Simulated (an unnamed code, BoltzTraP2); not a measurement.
## CdPbO2 (invented, alpha-NaFeO2 type): deformation potentials from strained cells

Aim: how do the band edges of CdPbO2 (invented, alpha-NaFeO2 type) move and split under small strains? The cell was relaxed beforehand at this level; its volume lies 0.3 % under that of the starting entry.

Calculated with the unnamed code; DFT PBEsol, scalar-relativistic, plane waves, PAW.

## Step 1: The starting structure

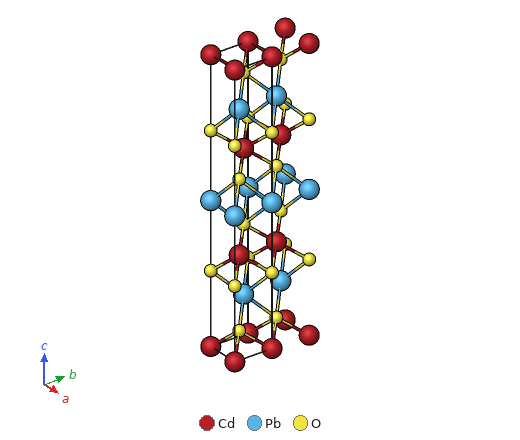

The starting structure, seen slightly off an axis (cadmium red, lead blue, oxygen yellow). 1×2×1 cells are drawn. This picture shows the conventional cell, with its axes. Bonds to atoms that aren't drawn are left out. Some periodic images of atoms are drawn too.

## Step 2: Tighter thresholds

The runs that follow take small differences, which need a base closer to rest than an ordinary relaxation gives.

Input file input.yaml:

```yaml
crystal:
  lattice:
    - [1.7429007506, 1.0062640507, 5.7091069385]
    - [-1.7429007506, 1.0062640507, 5.7091069385]
    - [0.0, -2.0125286018, 5.7091068503]
  atoms:
    - { symbol: Cd, position: [1.0, 0.0, 0.0] }
    - { symbol: Pb, position: [0.5, 0.5, 0.5] }
    - { symbol: O, position: [0.2597695373, 0.2597695373, 0.2597695373] }
    - { symbol: O, position: [0.7402304627, 0.7402304627, 0.7402304627] }
kpoints:
  mp_grid: { grid: [12, 12, 12] }
hamiltonian:
  xc: pbesol
scf:
  occupations: { method: gaussian, width: 0.01 }
output:
  forces: true
  stress: true
  eigenvalues: true
relax:
  adjacent_minimum: "off"
  f_tol: 0.001
  max_steps: 60
  cell: { stress_tol: 0.01 }
```

Started as:

```console
$ dft run input.yaml --threads 2 --pin off --max-ram 5120MiB --backend cpu --events-out ev --progress --plain --runs-dir out
```

Numbers of over 12 decimals in the logs are rounded to 6 here.

Output:

```text
[...]
cell:  # Å, volume = 60.0721 Å³
    - [1.742972, 1.006305, 5.708227]
    - [-1.742972, 1.006305, 5.708227]
    - [0, -2.012611, 5.708226]
  atoms:
    - { symbol: Cd, position: [1.000000, 0.0, 0.0] }
    - { symbol: Pb, position: [0.500000, 0.500000, 0.5] }
    - { symbol: O, position: [0.259743, 0.259743, 0.259743] }
    - { symbol: O, position: [0.740257, 0.740257, 0.740257] }
[key lines of the parts left out:]
SCF converged after 8 iterations
Free energy (F): -21059.452827 eV
Fermi energy:    11.869148 eV
P = ⅓ Tr σ = -0.0039 GPa (-0.039 kbar)
```

Wall time 9.4 s (2 threads of AMD EPYC 9R45, shared host); peak memory 0.62 GiB; 18 s of CPU time.

Little changed from the start: no atom moved by 0.005 Å and no cell edge by 0.1 %.

This step gave:

```
free energy                         : -21059.4528 eV
pressure                            : -0.003915 GPa
energy per atom                     : -5264.8632 eV
volume per atom                     : 15.02 Å³
VBM k                               : 0, 0.25, -0.25
CBM k                               : -0.5, -0.5, -0.5
gap on the ground-state mesh        : 0.1723 eV
direct gap on the ground-state mesh : 0.6636 eV
```

## Step 3: Effective masses

Central differences along 13 directions give the curvature at each extremum. Two step lengths are used, which the caption names.

Input file input.yaml:

```yaml
crystal:
  lattice:
    - [1.7429723495, 1.0063053884, 5.7082265207]
    - [-1.7429723495, 1.0063053884, 5.7082265207]
    - [0.0, -2.0126112771, 5.7082264325]
  atoms:
    - { symbol: Cd, position: [1.0, 0.0, 0.0] }
    - { symbol: Pb, position: [0.5, 0.5, 0.5] }
    - { symbol: O, position: [0.2597428841, 0.2597428841, 0.2597428841] }
    - { symbol: O, position: [0.7402571159, 0.7402571159, 0.7402571159] }
kpoints:
  mp_grid: { grid: [12, 12, 12] }
hamiltonian:
  xc: pbesol
scf:
  occupations: { method: gaussian, width: 0.01 }
  n_extra_bands: 10
output:
  eigenvalues: true
  eigenstates:
    kpoints:
      - [-0.5, -0.5, -0.5]
      - [-0.497780779, -0.502219221, -0.5]
      - [-0.498718732, -0.498718732, -0.502562536]
      - [-0.49273206, -0.49273206, -0.49273206]
      - [-0.49752478, -0.500663233, -0.501811987]
      - [-0.499336767, -0.50247522, -0.498188013]
      - [-0.493291564, -0.496430017, -0.494860791]
      - [-0.503569983, -0.506708436, -0.505139209]
      [... 204 more points cut here ...]
checkpoint:
  read: start.run
  write: ck
  compress: false
  write_wavefunctions: false
  write_every: 100000
```

Output:

```text
Warning: checkpoint.read: basis.xc_grid differs: saved 2, current 1 (points along each axis for each point of the dense box; where the key is left out runs that use forces, runs that use the stress, dielectric runs by a finite field, finite-displacement phonons, runs of phonons.displacement_patterns under a GGA or a meta-GGA, phonons by method: dfpt, dielectric runs by the response, runs on support functions, runs on [...]
[...]
--- Band table (eV; the first three rows and the last of 189) ---
  k-point 0: bands = [... 19 lower, 9.6215, 9.6215, 10.5739, 10.5739, 13.4069, 15.7413, 18.8852, 18.8852, ... 6 higher]
  k-point 1: bands = [... 19 lower, 9.6125, 10.0107, 10.2349, 10.5093, 13.7618, 15.5835, 18.4005, 18.8659, ... 6 higher]
  k-point 2: bands = [... 19 lower, 9.5784, 9.6238, 10.3438, 10.7728, 14.5075, 15.1240, 17.5919, 18.7617, ... 6 higher]
  k-point 188: bands = [... 19 lower, 9.8302, 10.3411, 10.3411, 11.2912, 11.9548, 18.2155, 19.0548, 19.4983, ... 6 higher]
[key lines of the parts left out:]
SCF converged after 6 iterations
Free energy (F): -21059.452839 eV
Fermi energy:    11.869153 eV
```

Run time: 4.5 s. Hardware: 2 threads; peak memory 0.59 GiB.

Numbers from this step:

* gap: 0.1534 eV
* least direct gap at the extrema: 0.6636 eV

Principal masses from central differences at 0.008 and 0.03 1/Å; none where several bands meet, where no mass tensor could be fitted or where the gap at the point is too small for a parabola. Band extrema:

```
      band             point      k1      k2       k3  valleys in the zone  degeneracy  E - E_VBM (eV)  direct gap there (eV)  m1 (m_e)  m2 (m_e)  m3 (m_e)  DOS mass of one valley (m_e)  conductivity mass (m_e)  non-parabolicity (1/eV)
conduction                 T    -0.5    -0.5     -0.5                    1           1          0.1534                 0.6636      0.11     0.226     0.226                         0.178                    0.168                      0.8
conduction                 F       0    -0.5     -0.5                    3           1          0.9073                  2.142     0.234     0.268      1.59                         0.464                    0.348                        -
   valence        Γ-S_0 0.67       0  0.2318  -0.2318                    6           1               0                  2.197     0.344     0.828      1.27                         0.711                    0.611                        -
   valence  (0.37,0.37,0.56)  0.3742  0.3742  -0.4412                    6           1         -0.1377                  1.859      0.33      1.25      3.67                          1.15                    0.731                        -
```

The refined gap is 0.153 eV, 19 meV under the value on the ground-state mesh, which misses an extremum. Spin–orbit coupling is left out, and with these heavy atoms it can move the edges and change the masses.

## Step 4: Strained cell: uniform, +0.5 %

Uniform scaling of the cell gives the volume potentials and the stiffness against it.

The cell differs from the one that the last finished run ended in (a 6.053 → 6.083 Å, b 6.053 → 6.083 Å, c 6.053 → 6.083 Å).

Input file input.yaml:

```yaml
crystal:
  lattice:
    - [1.7516872112, 1.0113369153, 5.7367676533]
    - [-1.7516872112, 1.0113369153, 5.7367676533]
    - [0.0, -2.0226743335, 5.7367675647]
  atoms:
    - { symbol: Cd, position: [1.0, 0.0, 0.0] }
    - { symbol: Pb, position: [0.5, 0.5, 0.5] }
    - { symbol: O, position: [0.2597428841, 0.2597428841, 0.2597428841] }
    - { symbol: O, position: [0.7402571159, 0.7402571159, 0.7402571159] }
kpoints:
  mp_grid: { grid: [9, 9, 9] }
hamiltonian:
  xc: pbesol
scf:
  occupations: { method: gaussian, width: 0.01 }
  n_extra_bands: 7
output:
  forces: true
  stress: true
  eigenvalues: true
  eigenstates:
    kpoints:
      - [0.5, 0.5, 0.5]
      - [0.0, -0.231831925, 0.231831925]
      - [-0.231831925, 0.0, 0.231831925]
      - [-0.231831925, 0.231831925, 0.0]
  write_potential: true
  volumetric_format: npy
relax:
  adjacent_minimum: "off"
  f_tol: 0.002
  max_steps: 30
```

Output:

```text
[...]
--- Relaxed structure (3 steps of the walk, 3 accepted, 0 SCFs on fresh bases) ---
  F+E_penalty+E_count = -21059.44782943 eV   max|allowed force component| = 1.254e-5 eV/Å
  atoms:
    - { symbol: Cd, position: [1.0, 0.0, -5.551115123125783e-17] }
    - { symbol: Pb, position: [0.5, 0.5, 0.500000] }
    - { symbol: O, position: [0.259646, 0.259646, 0.259646] }
    - { symbol: O, position: [0.740354, 0.740354, 0.740354] }
[key lines of the parts left out:]
SCF converged after 6 iterations
Free energy (F): -21059.447829 eV
Fermi energy:    11.642669 eV
P = ⅓ Tr σ = -1.7305 GPa (-17.305 kbar)
```

Run time: 3.9 s. Hardware: 2 threads; peak memory 0.51 GiB.

No atom moved by 0.005 Å in the relaxation.

From the run's Fermi level; bands 1 to 23 are filled. Levels at the listed points:

```
     k1       k2      k3  band 21 (eV)  band 22 (eV)  band 23 (eV)  band 24 (eV)  band 25 (eV)  band 26 (eV)
    0.5      0.5     0.5        -1.549        -1.549       -0.6173        0.0268         6.273         7.042
      0  -0.2318  0.2318         -3.12        -1.509       -0.1319         2.073         4.381         5.019
-0.2318        0  0.2318         -3.12        -1.509       -0.1319         2.073         4.381         5.019
-0.2318   0.2318       0         -3.12        -1.509       -0.1319         2.073         4.381         5.019
```

The pressure is -1.73 GPa.

## Step 5: Strained cell: uniform, -0.5 %

The opposite sign, so that central differences cancel the even orders.

The cell differs from the one that the last finished run ended in (a 6.083 → 6.022 Å, b 6.083 → 6.022 Å, c 6.083 → 6.022 Å).

Edit input.yaml of step 4 so:

```diff
@@ -2,5 +2,5 @@
   lattice:
-    - [1.7516872112, 1.0113369153, 5.7367676533]
-    - [-1.7516872112, 1.0113369153, 5.7367676533]
-    - [0.0, -2.0226743335, 5.7367675647]
+    - [1.7342574877, 1.0012738614, 5.6796853881]
+    - [-1.7342574877, 1.0012738614, 5.6796853881]
+    - [0.0, -2.0025482207, 5.6796853003]
   atoms:
```

Output:

```text
[...]
Crystal: 4 atoms, lattice volume = 59.176 Å³
Basis set: ecut = 420 eV, 1141 PW (Γ), FFT grids on a1−a2, a2, −a2+a3, exchange–correlation on 48×90×48 points (8 copies of the dense FFT grid, shifted against one another)
Bands: 30, of which v1, the nominal top of the filled ones, is band 23 counted from 1 (22 counted from 0)
Symmetry: 12 space group operations
[...]
--- Relaxed structure (3 steps of the walk, 3 accepted, 0 SCFs on fresh bases) ---
  F+E_penalty+E_count = -21059.44764628 eV   max|allowed force component| = 1.012e-5 eV/Å
  atoms:
    - { symbol: Cd, position: [1.0, 5.551115123125783e-17, 5.551115123125783e-17] }
    - { symbol: Pb, position: [0.5, 0.5, 0.5] }
    - { symbol: O, position: [0.259841, 0.259841, 0.259841] }
    - { symbol: O, position: [0.740159, 0.740159, 0.740159] }
[key lines of the parts left out:]
SCF converged after 6 iterations
Free energy (F): -21059.447646 eV
Fermi energy:    12.224107 eV
P = ⅓ Tr σ = 1.8602 GPa (18.602 kbar)
```

The job ended after 3.8 s (2 threads; peak memory 0.5 GiB).

Hardly anything moved in the relaxation; the energy changed by under 0.2 meV an atom.

From the run's Fermi level; bands 1 to 23 are filled. Levels at the listed points:

```
     k1       k2      k3  band 21 (eV)  band 22 (eV)  band 23 (eV)  band 24 (eV)  band 25 (eV)  band 26 (eV)
    0.5      0.5     0.5         -1.63         -1.63       -0.6615        0.0225         6.296         7.207
      0  -0.2318  0.2318         -3.28        -1.592        -0.125         2.063         4.397          5.09
-0.2318        0  0.2318         -3.28        -1.592        -0.125         2.063         4.397          5.09
-0.2318   0.2318       0         -3.28        -1.592        -0.125         2.063         4.397          5.09
```

The pressure is 1.86 GPa.

## Step 6: Strained cell: along x, +0.5 %

A stretch along x gives the potentials and stresses for that axis.

Edit input.yaml of step 5 so:

```diff
@@ -2,5 +2,5 @@
   lattice:
-    - [1.7342574877, 1.0012738614, 5.6796853881]
-    - [-1.7342574877, 1.0012738614, 5.6796853881]
-    - [0.0, -2.0025482207, 5.6796853003]
+    - [1.7516872112, 1.0063053884, 5.7082265207]
+    - [-1.7516872112, 1.0063053884, 5.7082265207]
+    - [0.0, -2.0126112771, 5.7082264325]
   atoms:
```

Output:

```text
[...]
Crystal: 4 atoms, lattice volume = 60.372 Å³
Basis set: ecut = 420 eV, 1179 PW (Γ), FFT grids on a1−a2, a2, −a2+a3, exchange–correlation on 48×90×48 points (8 copies of the dense FFT grid, shifted against one another)
Bands: 30, of which v1, the nominal top of the filled ones, is band 23 counted from 1 (22 counted from 0)
Symmetry: 4 space group operations
[...]
--- Relaxed structure (4 steps of the walk, 4 accepted, 0 SCFs on fresh bases) ---
  F+E_penalty+E_count = -21059.45201398 eV   max|allowed force component| = 5.785e-5 eV/Å
  atoms:
    - { symbol: Cd, position: [1.0, 0.0, 0.0] }
    - { symbol: Pb, position: [0.5, 0.5, 0.5] }
    - { symbol: O, position: [0.259170, 0.259170, 0.260835] }
    - { symbol: O, position: [0.740830, 0.740830, 0.739165] }
[key lines of the parts left out:]
SCF converged after 6 iterations
Free energy (F): -21059.452014 eV
Fermi energy:    11.838157 eV
P = ⅓ Tr σ = -0.5901 GPa (-5.901 kbar)
```

Elapsed: 11 s, on 2 threads; peak memory 0.64 GiB; 21 s of CPU time.

No atom moved by 0.005 Å in the relaxation.

From the run's Fermi level; bands 1 to 23 are filled. Levels at the listed points:

```
     k1       k2      k3  band 21 (eV)  band 22 (eV)  band 23 (eV)  band 24 (eV)  band 25 (eV)  band 26 (eV)
    0.5      0.5     0.5        -1.595        -1.572        -0.632        0.0194         6.286         7.111
      0  -0.2318  0.2318        -3.172        -1.538       -0.1372         2.061         4.399         5.029
-0.2318        0  0.2318        -3.172        -1.538       -0.1372         2.061         4.399         5.029
-0.2318   0.2318       0        -3.191        -1.545       -0.1233         2.096         4.368         5.033
```

## Step 7: Strained cell: along x, -0.5 %

The opposite sign, so that central differences cancel the even orders.

Edit input.yaml of step 6 so:

```diff
@@ -2,4 +2,4 @@
   lattice:
-    - [1.7516872112, 1.0063053884, 5.7082265207]
-    - [-1.7516872112, 1.0063053884, 5.7082265207]
+    - [1.7342574877, 1.0063053884, 5.7082265207]
+    - [-1.7342574877, 1.0063053884, 5.7082265207]
     - [0.0, -2.0126112771, 5.7082264325]
```

Output:

```text
[...]
Crystal: 4 atoms, lattice volume = 59.772 Å³
Basis set: ecut = 420 eV, 1151 PW (Γ), FFT grids on a1−a2, a2, −a2+a3, exchange–correlation on 48×90×48 points (8 copies of the dense FFT grid, shifted against one another)
Bands: 30, of which v1, the nominal top of the filled ones, is band 23 counted from 1 (22 counted from 0)
Symmetry: 4 space group operations
[...]
--- Relaxed structure (4 steps of the walk, 4 accepted, 0 SCFs on fresh bases) ---
  F+E_penalty+E_count = -21059.45200011 eV   max|allowed force component| = 1.903e-5 eV/Å
  atoms:
    - { symbol: Cd, position: [1.0, -5.551115123125783e-17, 0.0] }
    - { symbol: Pb, position: [0.5, 0.5, 0.5] }
    - { symbol: O, position: [0.260288, 0.260288, 0.258705] }
    - { symbol: O, position: [0.739712, 0.739712, 0.741295] }
[key lines of the parts left out:]
SCF converged after 6 iterations
Free energy (F): -21059.452000 eV
Fermi energy:    12.029625 eV
P = ⅓ Tr σ = 0.6027 GPa (6.027 kbar)
```

Wall time 11 s (2 threads); peak memory 0.62 GiB; 22 s of CPU time.

Hardly anything moved in the relaxation; the energy changed by under 0.2 meV an atom.

From the run's Fermi level; bands 1 to 23 are filled. Levels at the listed points:

```
     k1       k2      k3  band 21 (eV)  band 22 (eV)  band 23 (eV)  band 24 (eV)  band 25 (eV)  band 26 (eV)
    0.5      0.5     0.5        -1.612        -1.589        -0.653        0.0236         6.278         7.129
      0  -0.2318  0.2318        -3.233        -1.569       -0.1268          2.07         4.374         5.074
-0.2318        0  0.2318        -3.233        -1.569       -0.1268          2.07         4.374         5.074
-0.2318   0.2318       0        -3.215        -1.562       -0.1406         2.034         4.405         5.072
```

## Step 8: Strained cell: along z, +0.5 %

A stretch along z gives the potentials and stresses for that axis.

The cell differs from the one that the last finished run ended in (a 6.050 → 6.080 Å, b 6.050 → 6.080 Å, c 6.053 → 6.080 Å).

Edit input.yaml of step 7 so:

```diff
@@ -2,5 +2,5 @@
   lattice:
-    - [1.7342574877, 1.0063053884, 5.7082265207]
-    - [-1.7342574877, 1.0063053884, 5.7082265207]
-    - [0.0, -2.0126112771, 5.7082264325]
+    - [1.7429723495, 1.0063053884, 5.7367676533]
+    - [-1.7429723495, 1.0063053884, 5.7367676533]
+    - [0.0, -2.0126112771, 5.7367675647]
   atoms:
```

Output:

```text
[...]
Crystal: 4 atoms, lattice volume = 60.372 Å³
Basis set: ecut = 420 eV, 1195 PW (Γ), FFT grids on a1−a2, a2, −a2+a3, exchange–correlation on 48×90×48 points (8 copies of the dense FFT grid, shifted against one another)
Bands: 30, of which v1, the nominal top of the filled ones, is band 23 counted from 1 (22 counted from 0)
Symmetry: 12 space group operations
[...]
--- Relaxed structure (3 steps of the walk, 3 accepted, 0 SCFs on fresh bases) ---
  F+E_penalty+E_count = -21059.45200838 eV   max|allowed force component| = 9.079e-6 eV/Å
  atoms:
    - { symbol: Cd, position: [1.0, 5.551115123125783e-17, 5.551115123125783e-17] }
    - { symbol: Pb, position: [0.500000, 0.500000, 0.500000] }
    - { symbol: O, position: [0.259683, 0.259683, 0.259683] }
    - { symbol: O, position: [0.740317, 0.740317, 0.740317] }
[key lines of the parts left out:]
SCF converged after 7 iterations
Free energy (F): -21059.452008 eV
Fermi energy:    11.833416 eV
P = ⅓ Tr σ = -0.5975 GPa (-5.975 kbar)
```

Wall time 4.3 s (2 threads); peak memory 0.47 GiB; 8.1 s of CPU time.

From the run's Fermi level; bands 1 to 23 are filled. Levels at the listed points:

```
     k1       k2      k3  band 21 (eV)  band 22 (eV)  band 23 (eV)  band 24 (eV)  band 25 (eV)  band 26 (eV)
    0.5      0.5     0.5        -1.567        -1.567       -0.6398         0.029         6.264         7.059
      0  -0.2318  0.2318        -3.171        -1.538       -0.1331         2.056         4.375         5.056
-0.2318        0  0.2318        -3.171        -1.538       -0.1331         2.056         4.375         5.056
-0.2318   0.2318       0        -3.171        -1.538       -0.1331         2.056         4.375         5.056
```

(Continued in part 2 of 2.)

[Launcher and loader lines and one remark on files are left out of these logs.]

[Logs are printed without paths, hosts, clocks, repeated set-up lines and the standing remarks that a program may print on its own settings, such as how far it seeks lower states.]

[Hosts, paths, dates, database ids (printed as entryN), source tags and the programs' standing remarks are cut or masked in the printed files.]
